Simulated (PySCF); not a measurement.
## Si₂NH₆ClO₂: geometry relaxation (part 1 of 2)

Si₂NH₆ClO₂, SMILES O[Si](O)(Cl)N[SiH3], computed with PBE0-D3(BJ)/def2-SVP geometry optimisation, gas phase (PySCF 2.14.0).

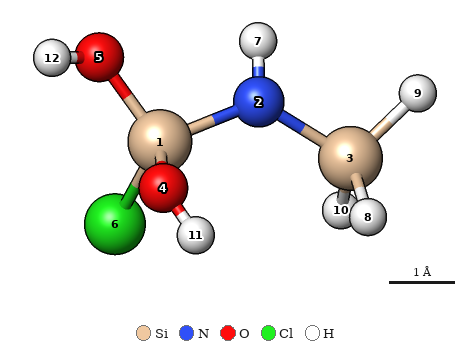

Figure 1. The input geometry (ball-and-stick view, seen at a tilt; atoms are numbered from 1 in the order of the input).

### The input
```
{"job": {"xc": "PBE0", "basis": "def2-SVP", "d3": "d3bj", "grid": 2, "kind": "geom", "shake": 0.01}, "charge": 0, "multiplicity": 1}
Si    -0.400734    -1.027660     0.301518
N     -0.475773     0.681520    -0.026984
Si     0.680869     1.662038    -0.852861
O      0.799968    -1.430726     1.312596
O     -1.832951    -1.359147     0.993781
Cl    -0.198980    -2.041959    -1.421224
H     -1.372428     1.090844     0.093714
H      2.009894     1.411714    -0.207435
H      0.241853     3.042732    -0.625699
H      0.795259     1.326065    -2.257722
H      1.672006    -1.287784     1.102385
H     -1.880493    -2.095222     1.604933
```

The first line tells a small driver script what to run in PySCF; the rest is the geometry in Å.

Launched with:
```bash
OMP_NUM_THREADS=1 python <driver script> task.json out
```

### Log
```
step   0  E = -1247.08812357  max force = 0.063084
step   1  E = -1247.09659839  max force = 0.007358
step   2  E = -1247.09712181  max force = 0.004054
step   3  E = -1247.09765861  max force = 0.003879
step   4  E = -1247.09811474  max force = 0.006672
step   5  E = -1247.09867967  max force = 0.007450
step   6  E = -1247.09904836  max force = 0.004252
step   7  E = -1247.09914900  max force = 0.001116
step   8  E = -1247.09919327  max force = 0.000849
step   9  E = -1247.09924580  max force = 0.002497
step  10  E = -1247.09929621  max force = 0.003063
step  11  E = -1247.09935090  max force = 0.002239
step  12  E = -1247.09939092  max force = 0.000495
step  13  E = -1247.09942804  max force = 0.001237
step  14  E = -1247.09948252  max force = 0.002759
step  15  E = -1247.09962027  max force = 0.004623
step  16  E = -1247.09969052  max force = 0.005463
step  17  E = -1247.09982798  max force = 0.003166
step  18  E = -1247.09989831  max force = 0.001160
step  19  E = -1247.09993137  max force = 0.001024
step  20  E = -1247.09994900  max force = 0.001093
step  21  E = -1247.09998170  max force = 0.001202
step  22  E = -1247.09999632  max force = 0.000469
step  23  E = -1247.10000131  max force = 0.000300
optimisation converged
```

### Trajectory as extended XYZ (Å, eV, eV/Å), 24 frames, from step=0 to step=23
```
12
Properties=species:S:1:pos:R:3:forces:R:3 step=0 energy=-33934.99633
Si   -0.4007   -1.0277    0.3015   -0.5752   1.9301   0.2451
N    -0.4758    0.6815   -0.0270    0.8772  -1.3438  -0.0298
Si    0.6809    1.6620   -0.8529    0.1594  -0.2764   0.9355
O     0.8000   -1.4307    1.3126   -2.6364  -0.8063   1.2369
O    -1.8330   -1.3592    0.9938   -0.4686  -0.1504   0.2827
Cl   -0.1990   -2.0420   -1.4212    0.2591  -0.6470  -1.0397
H    -1.3724    1.0908    0.0937   -1.0687   0.3307   0.2314
H     2.0099    1.4117   -0.2074    0.0881   0.0824  -0.1086
H     0.2419    3.0427   -0.6257    0.0132   0.5506  -0.1149
H     0.7953    1.3261   -2.2577    0.1293  -0.0138  -0.9455
H     1.6720   -1.2878    1.1024    3.2439   0.4882  -0.7699
H    -1.8805   -2.0952    1.6049   -0.0213  -0.1444   0.0769
12
Properties=species:S:1:pos:R:3:forces:R:3 step=1 energy=-33935.22694
Si   -0.5377   -1.3904    0.2445    0.1426  -0.3784  -0.3256
N    -0.6009    0.2602   -0.1876   -0.1348   0.1011   0.0879
Si    0.5647    1.2490   -1.0248    0.0410   0.1241  -0.1446
O     0.6618   -1.8302    1.2822   -0.1357   0.0901   0.1401
O    -1.9709   -1.7703    0.9470    0.0182   0.0973  -0.0526
Cl   -0.2195   -2.5018   -1.5041   -0.0395   0.1673   0.2851
H    -1.5164    0.6788   -0.0335    0.0476  -0.0095   0.0173
H     1.9255    0.9974   -0.4568   -0.0232  -0.0395   0.0229
H     0.1943    2.6870   -0.8422   -0.0015  -0.0837   0.0848
H     0.6448    0.9977   -2.4967   -0.0291  -0.0558   0.0110
H     1.5809   -1.7285    1.0297    0.0863  -0.0186  -0.0946
H    -1.9950   -2.5686    1.4830    0.0280   0.0056  -0.0316
12
Properties=species:S:1:pos:R:3:forces:R:3 step=2 energy=-33935.24119
Si   -0.5288   -1.3832    0.2410    0.0490  -0.1478  -0.2085
N    -0.6152    0.2706   -0.1772   -0.0251   0.0295   0.0232
Si    0.5583    1.2348   -1.0304   -0.0217   0.0587  -0.0875
O     0.6622   -1.8003    1.2967   -0.0281   0.0572   0.1124
O    -1.9687   -1.7689    0.9214   -0.0361   0.0074   0.0092
Cl   -0.1791   -2.4840   -1.4960   -0.0001   0.0996   0.1589
H    -1.5257    0.6929   -0.0103    0.0304  -0.0230   0.0180
H     1.9161    0.9317   -0.4820    0.0018  -0.0245  -0.0020
H     0.2247    2.6726   -0.8105    0.0204  -0.0010   0.0333
H     0.5976    0.9822   -2.5035   -0.0062  -0.0041   0.0050
H     1.5816   -1.6975    1.0399    0.0195  -0.0335  -0.0553
H    -1.9916   -2.5705    1.4516   -0.0039  -0.0185  -0.0067
12
Properties=species:S:1:pos:R:3:forces:R:3 step=3 energy=-33935.25579
Si   -0.5113   -1.3816    0.2467   -0.0313   0.1995   0.0301
N    -0.6089    0.2754   -0.1675    0.0674  -0.0474  -0.0665
Si    0.5424    1.2347   -1.0587   -0.0414  -0.1330   0.0445
O     0.6435   -1.7667    1.3544    0.0819   0.0089   0.0760
O    -1.9747   -1.7723    0.8715   -0.0441  -0.0634   0.0438
Cl   -0.0801   -2.4764   -1.4537    0.0583  -0.0359  -0.0908
H    -1.5089    0.7001    0.0341   -0.0516   0.0003   0.0312
H     1.9101    0.8452   -0.5948    0.0172   0.0105  -0.0347
H     0.2813    2.6667   -0.7443    0.0241   0.0626  -0.0275
H     0.4824    1.0236   -2.5371    0.0014   0.0606  -0.0102
H     1.5676   -1.6888    1.0979   -0.0604  -0.0467   0.0002
H    -2.0120   -2.5796    1.3922   -0.0216  -0.0159   0.0039
12
Properties=species:S:1:pos:R:3:forces:R:3 step=4 energy=-33935.26821
Si   -0.4903   -1.3697    0.2625   -0.1486   0.3431   0.2743
N    -0.6060    0.2871   -0.1492    0.1064  -0.0750  -0.1207
Si    0.5199    1.2269   -1.0938   -0.0372  -0.1659   0.0908
O     0.6116   -1.7306    1.4337    0.0973  -0.0178   0.0114
O    -1.9774   -1.7883    0.8131   -0.0152  -0.0882   0.0329
Cl    0.0544   -2.4426   -1.4048    0.1139  -0.1290  -0.2639
H    -1.4937    0.7158    0.0942   -0.0427   0.0057   0.0264
H     1.8943    0.7415   -0.7565    0.0038   0.0213  -0.0305
H     0.3717    2.6540   -0.6949    0.0198   0.0752  -0.0540
H     0.3326    1.0833   -2.5693   -0.0042   0.0781  -0.0121
H     1.5424   -1.6905    1.1903   -0.0745  -0.0446   0.0359
H    -2.0280   -2.6067    1.3155   -0.0189  -0.0029   0.0095
12
Properties=species:S:1:pos:R:3:forces:R:3 step=5 energy=-33935.28358
Si   -0.4615   -1.3530    0.2923   -0.2035   0.3110   0.3831
N    -0.5879    0.3000   -0.1275    0.0768  -0.0883  -0.1110
Si    0.4876    1.2234   -1.1444    0.0267  -0.1195   0.0795
O     0.5554   -1.7036    1.5458    0.0502  -0.0353  -0.0729
O    -1.9744   -1.8113    0.7370    0.0169  -0.0531  -0.0059
Cl    0.2376   -2.3922   -1.3349    0.1461  -0.1593  -0.3049
H    -1.4550    0.7358    0.1727   -0.0210   0.0207   0.0193
H     1.8521    0.6306   -0.9966   -0.0087   0.0303  -0.0118
H     0.4985    2.6342   -0.6619   -0.0034   0.0548  -0.0494
H     0.1258    1.1923   -2.5939   -0.0200   0.0561  -0.0036
H     1.4948   -1.7330    1.3367   -0.0551  -0.0261   0.0540
H    -2.0415   -2.6429    1.2154   -0.0049   0.0086   0.0237
12
Properties=species:S:1:pos:R:3:forces:R:3 step=6 energy=-33935.29361
Si   -0.4437   -1.3491    0.3133   -0.0949   0.1130   0.2187
N    -0.5555    0.2991   -0.1223    0.0005  -0.0563  -0.0228
Si    0.4734    1.2332   -1.1766    0.0549  -0.0305   0.0110
O     0.5069   -1.7162    1.6151   -0.0082  -0.0100  -0.1030
O    -1.9722   -1.8182    0.6903    0.0112  -0.0114  -0.0418
Cl    0.3477   -2.3776   -1.2920    0.0813  -0.0721  -0.1357
H    -1.4077    0.7416    0.2130    0.0052   0.0288   0.0106
H     1.8297    0.6100   -1.1586   -0.0070   0.0119   0.0071
H     0.5604    2.6310   -0.6576   -0.0177   0.0099  -0.0138
H    -0.0018    1.2843   -2.5928   -0.0216   0.0094   0.0037
H     1.4491   -1.8072    1.4438   -0.0126  -0.0090   0.0348
H    -2.0547   -2.6506    1.1651    0.0090   0.0162   0.0312
12
Properties=species:S:1:pos:R:3:forces:R:3 step=7 energy=-33935.29635
Si   -0.4425   -1.3487    0.3166   -0.0079  -0.0087   0.0574
N    -0.5436    0.2978   -0.1217   -0.0303  -0.0196   0.0250
Si    0.4757    1.2358   -1.1817    0.0193   0.0206  -0.0341
O     0.4900   -1.7317    1.6251   -0.0217   0.0043  -0.0500
O    -1.9747   -1.8180    0.6761    0.0015  -0.0038  -0.0475
Cl    0.3753   -2.3731   -1.2901    0.0127   0.0021  -0.0156
H    -1.3908    0.7464    0.2205    0.0244   0.0171   0.0059
H     1.8339    0.6199   -1.1880   -0.0011  -0.0011   0.0123
H     0.5624    2.6348   -0.6630   -0.0098  -0.0113   0.0063
H    -0.0274    1.3000   -2.5882   -0.0026  -0.0111   0.0016
H     1.4328   -1.8402    1.4714    0.0048  -0.0044   0.0102
H    -2.0597   -2.6427    1.1638    0.0108   0.0158   0.0285
12
Properties=species:S:1:pos:R:3:forces:R:3 step=8 energy=-33935.29755
Si   -0.4449   -1.3471    0.3152    0.0238  -0.0437  -0.0338
N    -0.5426    0.2999   -0.1188   -0.0203   0.0005   0.0258
Si    0.4788    1.2335   -1.1815   -0.0059   0.0283  -0.0373
O     0.4829   -1.7410    1.6219   -0.0179   0.0045   0.0020
O    -1.9775   -1.8189    0.6678   -0.0064  -0.0113  -0.0370
Cl    0.3835   -2.3612   -1.2979   -0.0202   0.0293   0.0338
H    -1.3860    0.7542    0.2247    0.0241   0.0079   0.0101
H     1.8388    0.6223   -1.1805    0.0030  -0.0001   0.0083
H     0.5568    2.6355   -0.6697   -0.0031  -0.0110   0.0091
H    -0.0249    1.2900   -2.5881    0.0091  -0.0150  -0.0002
H     1.4264   -1.8526    1.4762    0.0068  -0.0024  -0.0041
H    -2.0598   -2.6343    1.1714    0.0069   0.0129   0.0232
12
Properties=species:S:1:pos:R:3:forces:R:3 step=9 energy=-33935.29898
Si   -0.4500   -1.3468    0.3106    0.0447  -0.0494  -0.1284
N    -0.5399    0.3023   -0.1151    0.0050   0.0198   0.0085
Si    0.4850    1.2313   -1.1806   -0.0300   0.0073  -0.0158
O     0.4717   -1.7570    1.6142   -0.0043   0.0007   0.0648
O    -1.9834   -1.8201    0.6547   -0.0176  -0.0188  -0.0148
Cl    0.3865   -2.3456   -1.3117   -0.0425   0.0451   0.0667
H    -1.3768    0.7654    0.2316    0.0110   0.0007   0.0216
H     1.8507    0.6340   -1.1571    0.0085   0.0029  -0.0007
H     0.5407    2.6379   -0.6801    0.0019  -0.0025   0.0050
H    -0.0072    1.2667   -2.5918    0.0175  -0.0133  -0.0021
H     1.4159   -1.8712    1.4773    0.0050   0.0003  -0.0169
H    -2.0619   -2.6165    1.1887    0.0007   0.0072   0.0122
12
Properties=species:S:1:pos:R:3:forces:R:3 step=10 energy=-33935.30035
Si   -0.4545   -1.3461    0.3050    0.0362  -0.0370  -0.1575
N    -0.5344    0.3064   -0.1082    0.0280   0.0285  -0.0133
Si    0.4911    1.2277   -1.1818   -0.0362  -0.0107   0.0106
O     0.4536   -1.7737    1.6116    0.0080  -0.0040   0.0933
O    -1.9902   -1.8228    0.6333   -0.0210  -0.0200   0.0070
Cl    0.3955   -2.3242   -1.3228   -0.0452   0.0381   0.0682
H    -1.3608    0.7796    0.2489    0.0032  -0.0033   0.0280
H     1.8627    0.6447   -1.1399    0.0086   0.0071  -0.0062
H     0.5278    2.6392   -0.6947    0.0024   0.0060  -0.0033
H     0.0090    1.2385   -2.5966    0.0175  -0.0084  -0.0046
H     1.3985   -1.8937    1.4840    0.0026   0.0040  -0.0207
H    -2.0670   -2.5952    1.2020   -0.0042  -0.0003  -0.0014
12
Properties=species:S:1:pos:R:3:forces:R:3 step=11 energy=-33935.30184
Si   -0.4602   -1.3481    0.2974    0.0108  -0.0085  -0.1151
N    -0.5240    0.3091   -0.1010    0.0322   0.0238  -0.0292
Si    0.4996    1.2252   -1.1823   -0.0284  -0.0297   0.0279
O     0.4341   -1.7925    1.6088    0.0115  -0.0069   0.0795
O    -1.9995   -1.8240    0.6123   -0.0120  -0.0056   0.0236
Cl    0.3937   -2.3093   -1.3342   -0.0225   0.0164   0.0362
H    -1.3378    0.7922    0.2708   -0.0011  -0.0019   0.0295
H     1.8818    0.6693   -1.1160    0.0070   0.0068  -0.0073
H     0.5053    2.6436   -0.7149   -0.0007   0.0105  -0.0106
H     0.0368    1.2007   -2.6030    0.0106  -0.0014  -0.0050
H     1.3793   -1.9163    1.4868   -0.0010   0.0066  -0.0150
H    -2.0777   -2.5693    1.2161   -0.0063  -0.0100  -0.0146
12
Properties=species:S:1:pos:R:3:forces:R:3 step=12 energy=-33935.30293
Si   -0.4616   -1.3479    0.2950   -0.0226   0.0103  -0.0192
N    -0.5123    0.3128   -0.0921    0.0186   0.0038  -0.0255
Si    0.5031    1.2218   -1.1867   -0.0062  -0.0194   0.0187
O     0.4153   -1.8020    1.6172    0.0053  -0.0063   0.0252
O    -2.0050   -1.8241    0.5927    0.0024   0.0103   0.0246
Cl    0.4023   -2.2969   -1.3332    0.0055  -0.0111  -0.0053
H    -1.3126    0.8034    0.2990    0.0056   0.0037   0.0208
H     1.8916    0.6808   -1.1193    0.0011   0.0067  -0.0018
H     0.4977    2.6454   -0.7351   -0.0057   0.0072  -0.0113
H     0.0413    1.1756   -2.6071    0.0017   0.0008  -0.0040
H     1.3605   -1.9311    1.4997   -0.0013   0.0086  -0.0022
H    -2.0888   -2.5573    1.2106   -0.0045  -0.0147  -0.0200
12
Properties=species:S:1:pos:R:3:forces:R:3 step=13 energy=-33935.30394
Si   -0.4633   -1.3486    0.2952   -0.0389   0.0226   0.0636
N    -0.4993    0.3147   -0.0847   -0.0083  -0.0174  -0.0104
Si    0.5065    1.2194   -1.1907    0.0100  -0.0082  -0.0058
O     0.4033   -1.8090    1.6242   -0.0073  -0.0050  -0.0308
O    -2.0106   -1.8197    0.5844    0.0166   0.0270   0.0199
Cl    0.3987   -2.2957   -1.3312    0.0318  -0.0255  -0.0372
H    -1.2871    0.8118    0.3239    0.0125   0.0104   0.0119
H     1.9034    0.6998   -1.1192   -0.0015   0.0031   0.0043
H     0.4825    2.6490   -0.7585   -0.0085   0.0002  -0.0059
H     0.0488    1.1487   -2.6115   -0.0043  -0.0002  -0.0005
H     1.3490   -1.9371    1.5076   -0.0002   0.0084   0.0099
H    -2.1004   -2.5530    1.2012   -0.0018  -0.0153  -0.0190
```

The PBE0-D3(BJ)/def2-SVP geometry optimisation behind this (12 atoms in its input) needed 3.4 min of wall time on one thread of Arm Neoverse V2, with a peak memory of 0.71 GiB. The host was shared with other jobs.
